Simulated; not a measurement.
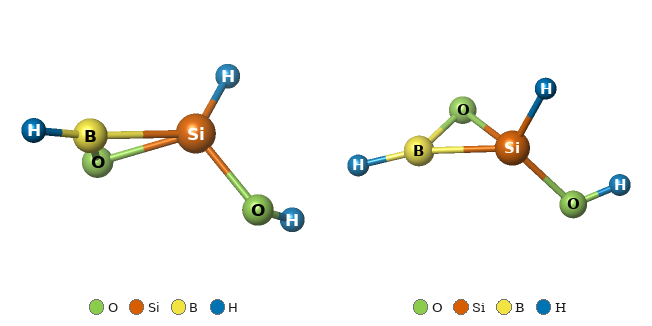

(Drawn from a calculation with the program.)

Both panels show the same species.

> Count the atoms of each element.

BH₃O₂Si, 7 atoms: 1 boron, 3 hydrogen, 2 oxygen and 1 silicon.

> Name some functional groups or characteristic bonds that it holds.

Among them: Si–H bond, Si–O bond, B–H bond.

The run behind this (7 atoms in its input) needed 9 s of wall time on 2 threads of Arm Neoverse V1. The host was shared, so the time is rough. The program was a development build.
